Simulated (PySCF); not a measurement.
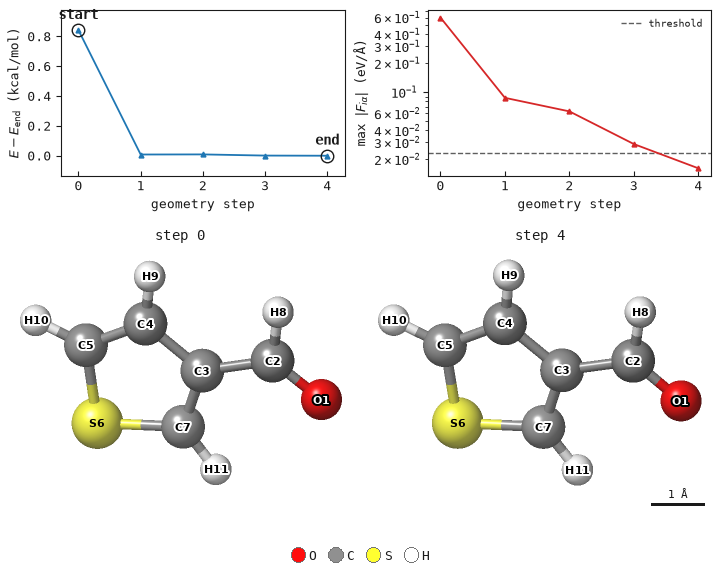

First and last geometry of a relaxation of C5H4OS, with the history of the run. A ball-and-stick model, seen at a tilt.

The start comes from GFN2-xTB.

The calculation used PBE0-D3(BJ)/def2-SVP geometry optimisation, gas phase in PySCF. 

Did the run converge, and what did it change?

It converged. The atom that moves furthest after the best rigid fit is H8 (0.044 Å). Largest moves by element: H 0.044 Å, O 0.028 Å, C 0.021 Å, S 0.007 Å. Near-neighbour distances that change, for instance: C5–H10 1.072 → 1.089 Å, C4–H9 1.075 → 1.091 Å, C4–C5 1.352 → 1.367 Å, C2–C3 1.457 → 1.471 Å. Over 4 geometry steps the energy falls by 0.84 kcal/mol. The largest force component goes from 0.6 to 0.016 eV/Å. The run took roughly 40 core-seconds on a shared host.

| step | E − E(0), kcal/mol | largest force component, eV/Å |
| --- | --- | --- |
| 0 | 0.00 | 0.6004 |
| 1 | -0.83 | 0.0874 |
| 2 | -0.83 | 0.0631 |
| 3 | -0.84 | 0.0288 |
| 4 | -0.84 | 0.0161 |
